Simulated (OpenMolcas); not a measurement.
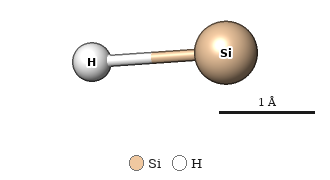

Figure 1. The input geometry (ball-and-stick view, seen at a tilt).

**SiH: geometry relaxation (part 1 of 4)**

The run: geometry relaxation of SiH, multiplicity 2, SMILES [SiH]. Method and program: HF/6-31G*, UHF (OpenMolcas 26.06).

The geometry comes from this level: PBE0-D4/def2-TZVP.

**The input**
```
>>> EXPORT MOLCAS_PRINT=2

&GATEWAY
  BasLib=$CurrDir
  Coord
  2
  angstrom
  Si       0.000000       0.000000      -0.007580
  H        0.000000       0.000000       1.524140
  Basis=6-31Gs
  Group=NoSym
>>> EXPORT MOLCAS_MAXITER=50
>>> Do While

&SEWARD

&SCF
  UHF
  Spin=2
  PrOrbitals=0

&SLAPAF
>>> EndDo
>>> COPY $Project.Opt.xyz $CurrDir/final.xyz
>>> COPY $Project.slapaf.h5 $CurrDir/final.slapaf.h5

&MCKINLEY
```

Hardware: 1 thread of Arm Neoverse V1, 24 GiB of memory available, shared host.

Command:
```bash
export MOLCAS_MEM=1860
pymolcas job.inp > job.log
```

**Output**
```
--- Start Module: gateway ---

                                              &GATEWAY

                       available to each process: 1.9 GB of memory, 1 thread

 Basis Set     1 Label: SI.6-31GS
 Basis set is read from library:.
 basistype.tbl is not found

 Basis Set     2 Label: H.6-31GS
 Basis set is read from library:.
 basistype.tbl is not found

++    Symmetry information:
      ---------------------

                    Character Table for C1

                             E
                    a        1  x, y, xy, Rz, z, xz, Ry, yz, Rx, I
--

++    Basis set information:
      ----------------------

      Basis set label: SI.6-31GS.........

      Electronic valence basis set:
      ------------------
      Associated Effective Charge  14.000000 au
      Associated Actual Charge     14.000000 au
      Nuclear Model: Point charge

      Shell  nPrim  nBasis  Cartesian Spherical Contaminant
         s      16       4        X
         p      10       3        X
         d       1       1        X

      Basis set label: H.6-31GS.........

      Electronic valence basis set:
      ------------------
      Associated Effective Charge   1.000000 au
      Associated Actual Charge      1.000000 au
      Nuclear Model: Point charge

      Shell  nPrim  nBasis  Cartesian Spherical Contaminant
         s       4       2        X
--

++    Molecular structure info:
      -------------------------

                    ************************************************
                    **** Cartesian Coordinates / bohr, angstrom ****
                    ************************************************

     Center  Label                x              y              z                     x              y              z
        1      SI1              0.000000       0.000000      -0.014324              0.000000       0.000000      -0.007580
        2      H2               0.000000       0.000000       2.880207              0.000000       0.000000       1.524140
--

            Nuclear Potential Energy              4.83670707 au

--- Stop Module: gateway /rc=_RC_ALL_IS_WELL_ ---

>>> EXPORT MOLCAS_MAXITER = 50

--- Start Module: seward ---

                                              &SEWARD

                       available to each process: 1.9 GB of memory, 1 thread

               SEWARD will generate:
                  Multipole Moment integrals up to order  2
                  Kinetic Energy integrals
                  Nuclear Attraction integrals (point charge)
                  One-Electron Hamiltonian integrals
                  Velocity integrals
                  Orbital angular momentum around (  0.0000   0.0000   0.0863 )
                  Velocity quadrupole around (  0.0000   0.0000   0.0863 )
                  Two-Electron Repulsion integrals

                   Integrals are discarded if absolute value <: 1.00E-14
                   Integral cutoff threshold is set to       <: 1.00E-16

            Nuclear Potential Energy              4.83670707 au

      Basis set specifications :
      Symmetry species         a
      Basis functions           21

--- Stop Module: seward /rc=_RC_ALL_IS_WELL_ ---

--- Start Module: scf ---

                                                &SCF

                       available to each process: 1.9 GB of memory, 1 thread

++    Input section:
      --------------

      Header of the integral files:

      Cartesian coordinates in angstrom:
      -----------------------------------------------------
      No.  Label        X            Y            Z
      -----------------------------------------------------
       1   SI1        0.00000000   0.00000000  -0.00758000
       2   H2         0.00000000   0.00000000   1.52414000
      -----------------------------------------------------
      Nuclear repulsion energy =    4.83670707
--

++    Orbital specifications:
      -----------------------

      Symmetry species               1
                                     a
      Frozen orbitals                0
      Occupied orbitals alpha        8
      Occupied orbitals beta         7
      Secondary orbitals alpha      13
      Secondary orbitals beta       14
      Deleted orbitals               0
      Total number of orbitals      21
      Number of basis functions     21
--

      Molecular charge                           0.000

++    Optimization specifications:
      ----------------------------

      SCF Algorithm: Conventional USCF
      D(i)-D(i-1) density differences are used
      Number of density matrices in core                 5
      Maximum number of NDDO SCF iterations            400
      Maximum number of HF SCF iterations              400
      Threshold for SCF energy change             1.00E-09
      Threshold for density matrix                1.00E-04
      Threshold for Fock matrix                   1.50E-04
      Threshold for linear dependence             1.00E-09
      Threshold at which DIIS is turned on        1.50E-01
      Maximum depth in the DIIS procedure                5
      Maximum depth in the BFGS Hessian update          30
      Threshold at which QNR/C2DIIS is turned on  7.50E-02
      Threshold for Norm(delta) (QNR/C2DIIS)      1.00E-03
      All orbitals punched on: UHFORB
--

      Input vectors read from INPORB
      Orbital file label: *Guess orbitals

++ Convergence information
                               UHF SCF        iterations: Energy and convergence statistics

Iter     Tot. SCF        One-elec.       Two-elec.     Energy      Max Dij or  Max Fij      DNorm      TNorm      AccCon     Time
         Energy          Energy          Energy        Change      Delta Norm                                                in Sec.
   1  -289.373779144  -410.651956967   116.441470756   0.00E+00    1.04E-01*   1.62E-01*    5.48E+00   7.06E+01   None         0.
   2  -289.407426963  -410.860933459   116.616799429  -3.36E-02*   3.59E-02*   1.50E-02*    5.29E-01   7.06E+01   EDIIS        0.
   3  -289.409442028  -410.838717512   116.592568418  -2.02E-03*   5.63E-03*   7.14E-03*    1.82E-01   7.06E+01   c2DIIS       0.
   4  -289.409760330  -410.821070231   116.574602835  -3.18E-04*   6.04E-03*   1.13E-03*    2.93E-02   7.06E+01   QNRc2DIIS    0.
   5  -289.409770660  -410.819868740   116.573391013  -1.03E-05*   7.49E-03*   6.20E-04*    1.33E-02   7.06E+01   QNRc2DIIS    0.
   6  -289.409775431  -410.818549444   116.572066946  -4.77E-06*   1.05E-03*   1.74E-04*    1.62E-02   7.06E+01   QNRc2DIIS    0.
   7  -289.409775681  -410.818542651   116.572059903  -2.50E-07*   2.22E-03*   1.32E-04     1.93E-03   7.06E+01   QNRc2DIIS    0.
   8  -289.409775979  -410.818831201   116.572348156  -2.97E-07*   2.43E-04    2.04E-05     3.63E-03   7.06E+01   QNRc2DIIS    0.
   9  -289.409775983  -410.818807268   116.572324218  -4.85E-09*   1.05E-05    2.20E-06     5.00E-04   7.06E+01   QNRc2DIIS    0.
  10  -289.409775983  -410.818797862   116.572314813  -3.13E-11    6.09E-06    8.25E-07     1.80E-05   7.06E+01   QNRc2DIIS    0.

       Convergence after  10 Iterations
--

 *****************************************************************************************************************************
 *                                             SCF/KS-DFT Program, Final results                                             *
 *                                                       Final Results                                                       *
 *****************************************************************************************************************************

::    Total SCF energy                               -289.4097759834
      One-electron energy                            -410.8187978625
      Two-electron energy                             116.5723148128
      Nuclear repulsion energy                          4.8367070663
      Kinetic energy (interpolated)                   289.3475815042
      Virial theorem                                    1.0002149473
      Total spin, S(S+1)                                0.7608569747
      Total spin, S                                     0.5054138326
      Max non-diagonal density matrix element           0.0000042250
      Max non-diagonal Fock matrix element              0.0000005730

      No orbitals printed
      No orbitals printed

++    Molecular charges:
      ------------------

      Mulliken charges per centre
      ---------------------------

                            SI1                     H2
                     alpha        beta       alpha        beta
      Total        7.4337      6.3958      0.5663      0.6042
      Total             13.8295                  1.1705

      Charge            0.1705                 -0.1705

      Total electronic charge=   15.000000

      Total            charge=   -0.000000
--

++    Molecular orbitals:
      -------------------

      Title: Natural orbitals

      Molecular orbitals for symmetry species 1: a

          Orbital            1         2         3         4         5         6         7         8         9        10
          Energy          -68.7920   -6.1412   -4.2505   -4.2532   -4.2480   -0.4781   -0.5246   -0.1080    0.5167    0.8406
          Occ. No.          2.0000    2.0000    2.0000    2.0000    2.0000    1.9999    1.9947    1.0000    0.0053    0.0001

        1 SI1    1s         0.9978   -0.2664   -0.0000    0.0120    0.0000    0.0123    0.0614    0.0000    0.0034   -0.0278
        2 SI1    1s         0.0084    1.0308    0.0000   -0.0518   -0.0000   -0.0552   -0.2944    0.0000   -0.0357    0.0796
        3 SI1    1s        -0.0211    0.0063    0.0000   -0.0051    0.0000    0.0411    0.6436    0.0000   -0.1643   -0.4463
        4 SI1    1s         0.0037   -0.0090    0.0000   -0.0008    0.0000   -0.1421    0.4187    0.0000    0.5351    0.2713
        5 SI1    2px        0.0000   -0.0000    0.8906    0.0000    0.4409    0.0000    0.0000   -0.0994   -0.0000   -0.0000
        6 SI1    2px        0.0000   -0.0000    0.0212    0.0000    0.0092    0.0000   -0.0000    0.2781    0.0000    0.0000
        7 SI1    2px       -0.0000    0.0000   -0.0056   -0.0000   -0.0022   -0.0000   -0.0000    0.2183    0.0000   -0.0000
        8 SI1    2py       -0.0000    0.0000   -0.4405   -0.0000    0.8913   -0.0000   -0.0000   -0.2011    0.0000   -0.0000
        9 SI1    2py       -0.0000    0.0000   -0.0105   -0.0000    0.0187   -0.0000   -0.0000    0.5622   -0.0000    0.0000
       10 SI1    2py        0.0000   -0.0000    0.0028    0.0000   -0.0045    0.0000   -0.0000    0.4414   -0.0000   -0.0000
       11 SI1    2pz       -0.0013   -0.0530    0.0000   -0.9952    0.0000   -0.1490    0.0545   -0.0000   -0.0958    0.2155
       12 SI1    2pz       -0.0000    0.0077    0.0000   -0.0155    0.0000    0.4080   -0.1477    0.0000    0.3238   -0.8497
       13 SI1    2pz        0.0000    0.0026   -0.0000    0.0060   -0.0000    0.1191   -0.1124   -0.0000    0.5973    0.1612
       14 SI1    d200       0.0042    0.0003   -0.0000    0.0010   -0.0000   -0.0188    0.0039   -0.0000   -0.0325    0.0412
       15 SI1    d110      -0.0000   -0.0003   -0.0000    0.0000    0.0000    0.0006    0.0009    0.0000    0.5012    0.2045
       16 SI1    d101       0.0000   -0.0000    0.0005    0.0000    0.0002   -0.0000   -0.0000    0.0055   -0.0000    0.0000
       17 SI1    d020       0.0042    0.0000   -0.0000    0.0010   -0.0000   -0.0184    0.0046    0.0000    0.3502    0.1973
       18 SI1    d011       0.0000    0.0000   -0.0002   -0.0000    0.0005   -0.0000    0.0000    0.0110   -0.0000    0.0000
       19 SI1    d002       0.0042    0.0012   -0.0000    0.0010   -0.0000    0.0548   -0.0004   -0.0000   -0.1829   -0.3453
       20 H2     1s         0.0002    0.0051   -0.0000    0.0040   -0.0000    0.3100    0.0336   -0.0000   -0.1176    0.8424
       21 H2     1s        -0.0000    0.0081   -0.0000    0.0063   -0.0000    0.4253   -0.0577   -0.0000   -0.7410    0.0633

          Orbital           11        12        13        14        15        16        17        18        19        20
          Energy            0.4036    1.9457    0.2676    0.7199    0.3987    0.4494    1.7009    0.9246    0.5566    0.8154
          Occ. No.          0.0000    0.0000    0.0000    0.0000    0.0000    0.0000    0.0000    0.0000    0.0000    0.0000

        1 SI1    1s         0.0000   -0.1039   -0.0000    0.0629   -0.0000   -0.0244    0.1201    0.0266   -0.0000    0.0000
        2 SI1    1s        -0.0000    0.4126   -0.0000   -0.1095    0.0000   -0.0112   -0.3671   -0.0998    0.0000   -0.0000
        3 SI1    1s         0.0000   -5.4116    0.0000    2.3659   -0.0000   -0.1512    5.6950    1.2244   -0.0000    0.0000
        4 SI1    1s        -0.0000   -0.3356    0.0000   -1.7459    0.0000    0.6899   -1.2972   -0.9402    0.0000   -0.0000
        5 SI1    2px        0.1202   -0.0000   -0.2237    0.0000   -0.0320    0.0000   -0.0000   -0.0000    0.2239   -0.0000
        6 SI1    2px       -0.5531    0.0000    0.7224   -0.0000    0.3419   -0.0000    0.0000    0.0000   -0.9690    0.0000
        7 SI1    2px        0.5535   -0.0000    0.1060    0.0000   -0.8871    0.0000   -0.0000   -0.0000    0.8144   -0.0000
        8 SI1    2py        0.2431   -0.0000    0.1107    0.0000    0.0158    0.0000   -0.0000   -0.0000   -0.1108   -0.0000
        9 SI1    2py       -1.1182    0.0000   -0.3573   -0.0000   -0.1691   -0.0000    0.0000    0.0000    0.4793    0.0000
       10 SI1    2py        1.1191   -0.0000   -0.0524    0.0000    0.4388    0.0000   -0.0000   -0.0000   -0.4028   -0.0000
       11 SI1    2pz       -0.0000   -0.0124    0.0000   -0.0796   -0.0000   -0.1691    0.0057    0.0940   -0.0000    0.0000
       12 SI1    2pz        0.0000    0.0728   -0.0000    0.3420    0.0000    0.7675    0.0188   -0.5584    0.0000   -0.0000
       13 SI1    2pz       -0.0000   -0.8424    0.0000   -0.9467   -0.0000   -1.2023   -0.3735   -0.2226    0.0000   -0.0000
       14 SI1    d200      -0.0000    1.1945   -0.0000   -0.0279   -0.0000   -0.1970   -1.4781   -0.2206   -0.0000   -0.3974
       15 SI1    d110      -0.0000    0.3420   -0.0000   -0.1792   -0.0000    0.0451    0.4330   -0.0090   -0.0000   -0.6069
       16 SI1    d101       0.0448    0.0000    0.4616   -0.0000    0.5488   -0.0000    0.0000    0.0000    0.5377    0.0000
       17 SI1    d020       0.0000    1.4557    0.0000   -0.1648    0.0000   -0.1626   -1.1475   -0.2275    0.0000    0.3974
       18 SI1    d011       0.0905    0.0000   -0.2283   -0.0000   -0.2715   -0.0000    0.0000    0.0000   -0.2660    0.0000
       19 SI1    d002      -0.0000    1.3949   -0.0000   -0.7286    0.0000   -0.3219   -1.0036   -0.4007    0.0000   -0.0000
       20 H2     1s         0.0000   -0.2582   -0.0000    0.1099   -0.0000   -0.2746   -0.0065   -1.0708    0.0000   -0.0000
       21 H2     1s         0.0000    1.0749    0.0000    0.8541    0.0000    0.7374    0.2955    1.9439   -0.0000    0.0000

          Orbital           21
          Energy            0.8120
          Occ. No.          0.0000

        1 SI1    1s         0.0000
        2 SI1    1s        -0.0000
        3 SI1    1s         0.0000
        4 SI1    1s        -0.0000
        5 SI1    2px        0.0112
        6 SI1    2px       -0.0527
        7 SI1    2px        0.0589
        8 SI1    2py        0.0227
        9 SI1    2py       -0.1066
       10 SI1    2py        0.1191
       11 SI1    2pz        0.0000
       12 SI1    2pz       -0.0000
       13 SI1    2pz       -0.0000
       14 SI1    d200      -0.0000
       15 SI1    d110      -0.0000
       16 SI1    d101      -0.4410
       17 SI1    d020       0.0000
       18 SI1    d011      -0.8917
       19 SI1    d002      -0.0000
       20 H2     1s        -0.0000
       21 H2     1s         0.0000
--

++    Molecular properties:
      ---------------------

      Charge (e):
                      =   -0.0000
      Dipole Moment (debye):
      Origin of the operator (angstrom)=    0.0000    0.0000    0.0457
                   X=  4.5230E-16               Y= -2.3322E-16               Z=  3.9943E-01           Total=  3.9943E-01
      Quadrupole Moment (debye*angstrom):
      Origin of the operator (angstrom)=    0.0000    0.0000    0.0457
                  XX= -1.2553E+01              XY= -1.8930E+00              XZ=  4.1845E-16              YY= -1.5444E+01
                  YZ= -8.7382E-16              ZZ= -1.7069E+01
      In traceless form (debye*angstrom)
                  XX=  3.7039E+00              XY= -2.8394E+00              XZ=  6.2767E-16              YY= -6.3247E-01
                  YZ= -1.3107E-15              ZZ= -3.0714E+00
--

--- Stop Module: scf /rc=_RC_ALL_IS_WELL_ ---

--- Start Module: slapaf ---

                                              &SLAPAF

                       available to each process: 1.9 GB of memory, 1 thread

--- Stop Module: slapaf /rc=_RC_INVOKED_OTHER_MODULE_ ---

--- Start Module: alaska ---

                                              &ALASKA

                       available to each process: 1.9 GB of memory, 1 thread

                     Threshold for contributions to the gradient: 1.000E-07

                    ********************************************
                    * Symmetry Adapted Cartesian Displacements *
                    ********************************************

           Irreducible representation : a
           Basis function(s) of irrep: x, y, xy, Rz, z, xz, Ry, yz, Rx, I

 Basis Label        Type   Center Phase
   1   SI1          x         1     1
   2   SI1          y         1     1
   3   SI1          z         1     1
   4   H2           x         2     1
   5   H2           y         2     1
   6   H2           z         2     1

                     No automatic utilization of translational and rotational invariance of the energy is employed.

 Conventional ERI gradients!

 **************************************************
 *              Molecular gradients               *
 **************************************************

  Irreducible representation: a
 ------------------------------------------------------------------------------------------
                              X                       Y                       Z
 ------------------------------------------------------------------------------------------
  SI1              -4.73090163786782E-17    8.00530050054815E-18   -5.25673991115916E-03
  H2                4.73090163786782E-17   -8.00530050054813E-18    5.25673991115916E-03
 ------------------------------------------------------------------------------------------

--- Stop Module: alaska /rc=_RC_ALL_IS_WELL_ ---

--- Start Module: slapaf ---

                                              &SLAPAF

                       available to each process: 1.9 GB of memory, 1 thread

++       Slapaf input parameters:
         ------------------------

 Maximum number of iterations:                50
 Convergence test a la Schlegel.
 Convergence criterion on gradient/para.<=: 3.0E-04
 Convergence criterion on step/parameter<=: 3.0E-04
 Convergence criterion on energy change <=: 0.0E+00
 Parameters for step-restricted optimization
 Maximum step length (initial seed):       3.00E-01
```

Run time: the OpenMolcas run behind this (2 atoms in its input) needed 8.7 s (wall time) on one thread of Arm Neoverse V1. The machine was shared with other jobs.
